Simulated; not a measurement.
System: PaF₂, space group R-3m, 3 atoms in the cell, CdCl2 type.

```cif
data_structure
_symmetry_space_group_name_H-M 'P 1'
_symmetry_Int_Tables_number 1
_cell_length_a 6.0778
_cell_length_b 6.0778
_cell_length_c 6.0778
_cell_angle_alpha 35.996
_cell_angle_beta 35.996
_cell_angle_gamma 35.996
_cell_volume 69.37
loop_
_atom_site_label
_atom_site_type_symbol
_atom_site_fract_x
_atom_site_fract_y
_atom_site_fract_z
_atom_site_occupancy
Pa1 Pa 0.00000 0.00000 0.00000 1
F1 F 0.25200 0.25200 0.25200 1
F2 F 0.74800 0.74800 0.74800 1
```

Method: DFT PBE+U, scalar-relativistic, plane waves, PAW, Ueff = 3 eV on Pa f, spin-polarised, 6×6×6 k mesh, 420 eV cutoff, Gaussian smearing of 0.05 eV.

How will the Pa f shell be filled?

Counting eigenvalues over 0.6 as filled, Pa has 2 filled f states (f²), 2 up and 0 down; the eigenvalues sum to 2.1. The small eigenvalues come from mixing with neighbours' orbitals.

The structure was built from a prototype or by substitution, so it need not be a known phase. The k mesh is coarse for this system. Spin-orbit coupling is left out, which matters for Pa. Open shells can settle in several states, and this one need not be the lowest.

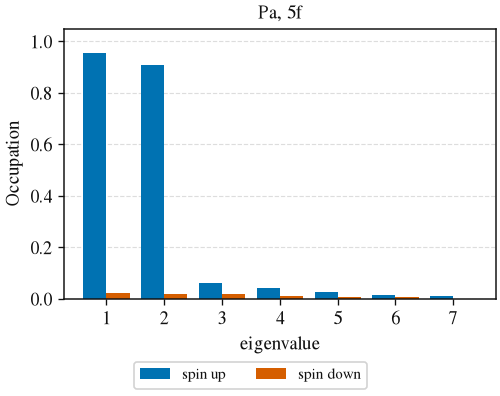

Eigenvalues of the local occupation matrix of the f shell (Löwdin-orthogonalised atomic projectors).

Timing: the PBE+U single point behind this (3 atoms in its input) needed 19 s of wall time on 2 threads of Intel Xeon Platinum 8488C (Sapphire Rapids). Launch command: `dft run input.yaml --threads 2 --pin off --max-ram 3072MiB --backend cpu --events-out ev --progress --plain --runs-dir out`. The host was shared, so the time is rough. The program was a development build.
